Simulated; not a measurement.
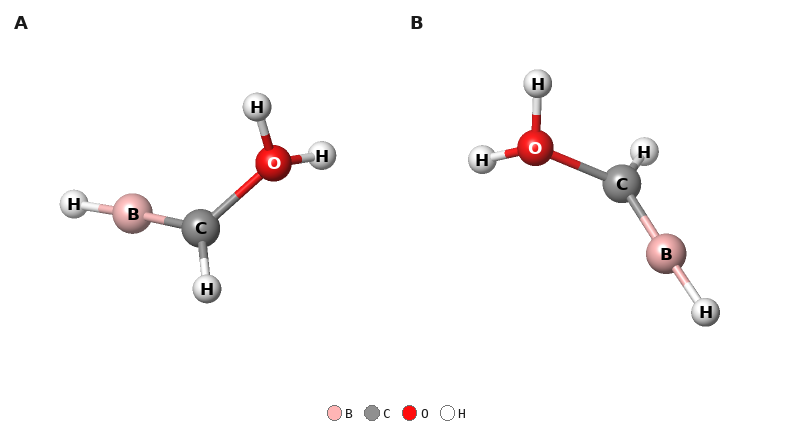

2 stationary structures of one formula. State: charge +1, singlet. Geometries: PBE0-D4/def2-TZVP. Electronic energies: PBE-D4/def2-TZVPP, without zero-point energy. No frequency run is at hand to confirm each as a minimum.

Question: Rank them by energy, lowest first.

Answer: B is lowest (Cs); A lies 1.9 kcal/mol above it (Cs).

Of two timed runs behind this (PBE-D4/def2-TZVPP; inputs of 7 atoms), the shorter needed 1.1 s of wall time and the longer 1.4 s, on 2 threads of Arm Neoverse V1. The hosts were shared with other jobs. The program was a development build.
